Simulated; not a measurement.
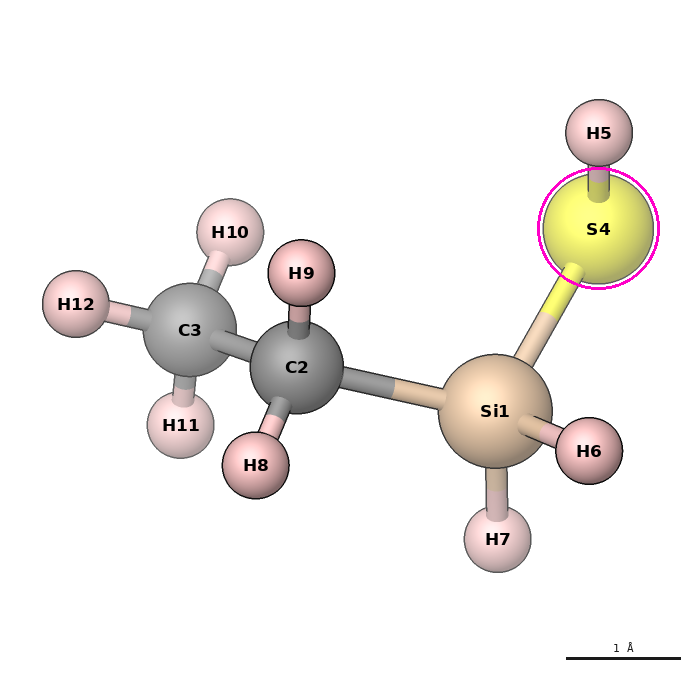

Orthographic view. Depth is shown by fading: the farther an atom, the more it takes the colour of the background. The geometry was computed by an optimisation with PBE0-D4/def2-TZVP.

Question: Name the neighbours of the circled atom.

Answer: The circled atom is S4; it is bonded to Si1, H5.

Question: What is the shortest path along bonds from the circled atom to C3?

Answer: S4–Si1–C2–C3, 3 bonds; through space the two are 3.74 Å apart.

Question: Of Si1 and H7, which is nearer the viewer?

Answer: Si1; the bond to H7 points away from the viewer, so it looks shorter than its 1.49 Å.

Timing: the PBE0-D4/def2-TZVP run behind this (12 atoms in its input) needed 50 s on 4 threads of Arm Neoverse V2. The host was shared, so the time is rough. The program was a development build.
